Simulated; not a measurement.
# AlCl₂F (SMILES [F][Al]([Cl])[Cl]): what the fields show

```yaml
atoms:
  - { symbol: F, position_ang: [0.1001, 0.3715, 1.6786] }
  - { symbol: Al, position_ang: [0.0187, 0.0066, 0.0892] }
  - { symbol: Cl, position_ang: [1.2371, -1.4773, -0.6702] }
  - { symbol: Cl, position_ang: [-1.3004, 1.0389, -1.1180] }
```

Geometry: PBE0-D4/def2-TZVP.

The calculation used an electronic-structure code, RKS PBE0-D4/def2-TZVPP.

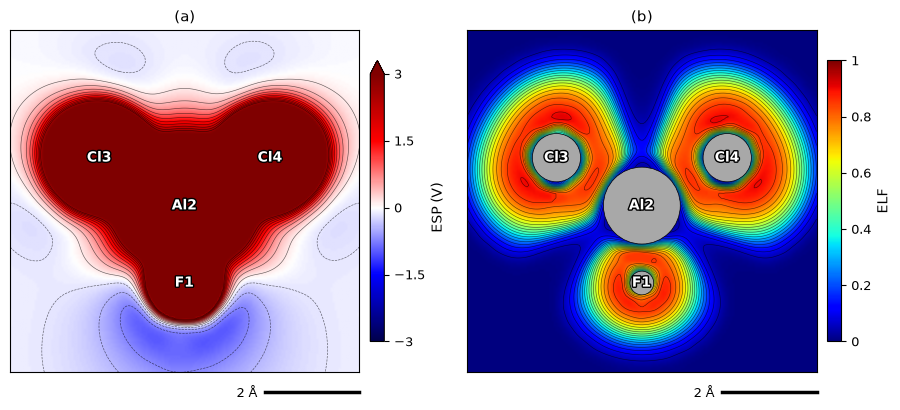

Figure 1. (a) molecular electrostatic potential; (b) ELF on the molecular plane. Grey discs cover the atomic cores in the ELF map.

> What does the map show?

The plane passes through F, Al and Cl nuclei.
Al–F (1.63 Å): the ELF peaks at about 0.85 in the valence shell of F, 0.6 Å from its nucleus, and is about 0.25 at the midpoint.
Al–Cl (2.06 Å): the ELF peaks at about 0.85 in the valence shell of Cl, 0.9 Å from its nucleus, and is about 0.80 at the midpoint.
The ELF also peaks beside F1, Cl3 and Cl4, away from the bonds: lone-pair regions.
In this plane, outside the dense part of the molecule, the potential is most negative (−1.0 V) near F1.

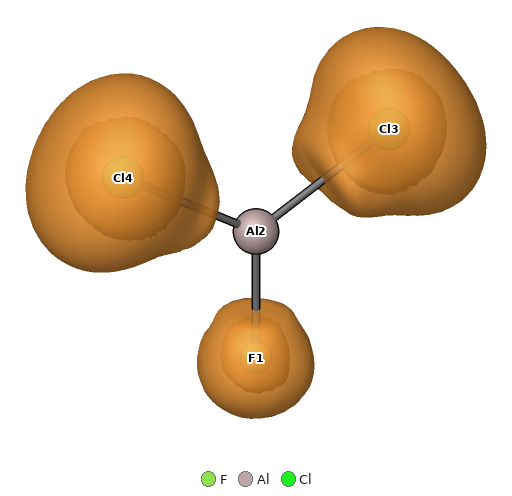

Figure 2. Isosurface of the electron localisation function at 0.8 (orange), seen at a tilt. Only the valence region is drawn (cores and ρ < 0.01 e/Å³ removed).

> What do the ELF domains correspond to?

The ELF exceeds this value in two regions on Cl in which the atom's valence shell and bonds are merged and one region wrapped around F (its valence shell).

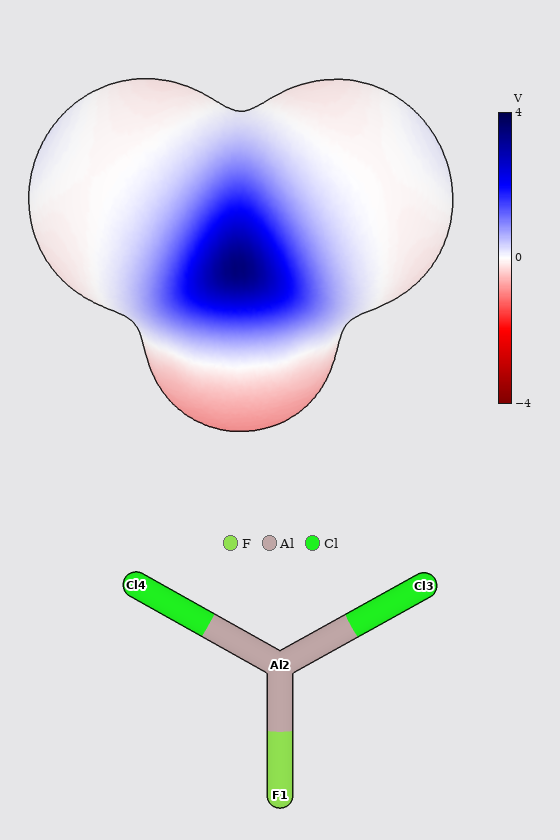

Figure 3. The electrostatic potential painted on the density surface at 0.001 e/bohr³, seen across its widest extent; red is negative and blue positive. The bare structure is drawn below in the same view.

> Where is the surface potential most negative and most positive?

The most negative region (about −0.8 V) lies over F1, the most positive (about +3.4 V) over Al2.

Cost: the PBE0-D4/def2-TZVPP single point behind this (4 atoms in its input) needed 0.65 s (wall time) on 4 threads of Intel Xeon 6975P-C. Launch command: `dft run in.yaml --threads 4 --pin off --events-out ev --progress --plain --max-ram 10444MiB`. The host was shared with other jobs. The program was a development build.
